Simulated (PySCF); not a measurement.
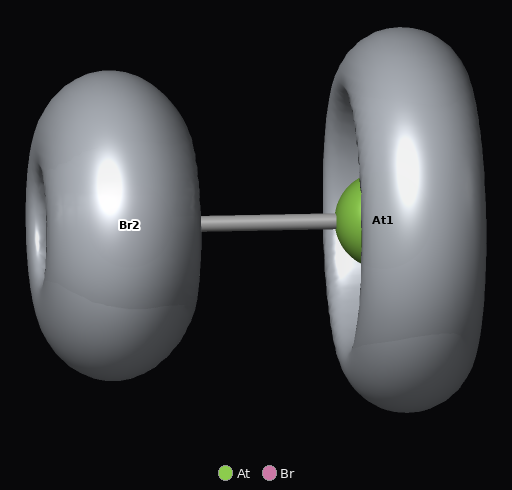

The picture shows: AtBr. Isosurface of the electron localisation function at 0.75 (grey), seen from one side. Core shells and regions of very low density are left out.

Core potentials replace the inner electrons of At.

Theory: PBE0/cc-pVTZ(-PP), non-relativistic Hamiltonian with scalar-relativistic core potentials where named, at a bond length of 2.569 Å in PySCF.

```json
{"atom": "At", "x (Å)": "0.0000", "y (Å)": "0.0000", "z (Å)": "-0.7018"}
{"atom": "Br", "x (Å)": "0.0000", "y (Å)": "0.0000", "z (Å)": "1.8672"}
```

> Identify the bonds, lone pairs and shells in this picture.

The ELF exceeds this value in one ring or bowl of non-bonding electrons around At and one region wrapped around Br (its lone pairs, merged into a ring or cap). Along the contacts the grid gives the following. At–Br (2.57 Å): the ELF peaks at about 0.70 between the atoms.
